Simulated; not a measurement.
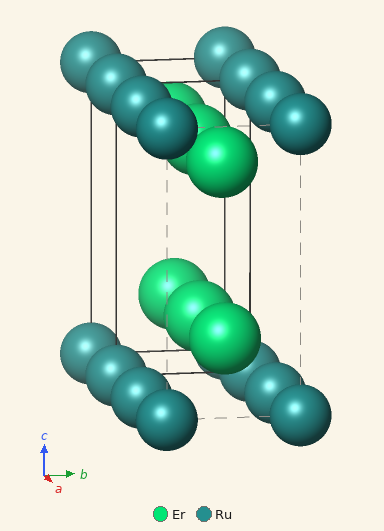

Drawn in the spheres-only manner and seen slightly off an axis. The structure is repeated 3×1×1 times; solid lines mark one simulation cell.

Characterise what is shown.

- The solid is Er₂Ru.
- The atoms as placed leave only P1.
- The cell comprises 1 formula unit: 2 Er, 1 Ru.

Provenance: a known structure type with an atom taken out, added or moved, with the atoms shaken; not relaxed. The program was used for an electronic-structure calculation on it.

At this level of theory the cell isn't at rest (compressed, at 6 GPa), so its distances can differ from those at equilibrium, the more so the softer the solid.

Run time: the run behind this (3 atoms in its input) needed 3.1 min of wall time on one thread (processor not recorded). The program was a development build.
